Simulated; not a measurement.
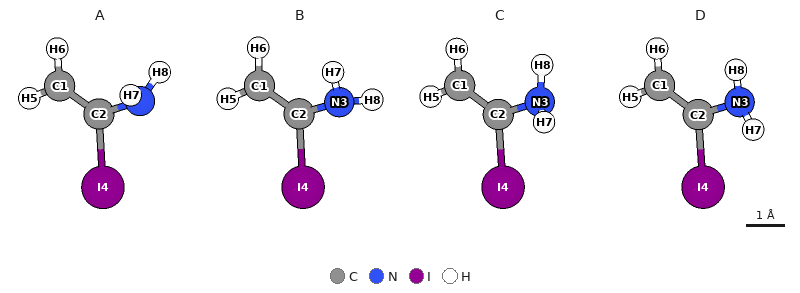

4 geometries from a converged minimum-energy path of C2H4IN, shuffled. A ball-and-stick model, seen at a tilt.

The calculation used RHF/def2-SVP. Set-up: 5 movable images; climbing image; force threshold 0.03 eV/Å; iteration limit 60; starting path by image-dependent pair potential.

### Which frame is the transition state?

A. In order along the path, whose images run from 0 to 6: D (image 0, 0.000 eV), C (image 1, +0.052 eV), A (image 3, +0.234 eV), B (image 5, +0.052 eV). The motion is a rotation about the C2–N3 bond by about 150°. No bond forms or breaks between the ends. Bond angles that change up to the highest image, for instance: C2–N3–H7 115.5° → 113.1°.

Timing: of two timed runs behind this, the shorter needed 89 s of wall time and the longer 1.7 min, on one thread of Arm Neoverse V2. The hosts were shared, and the program was a development build.
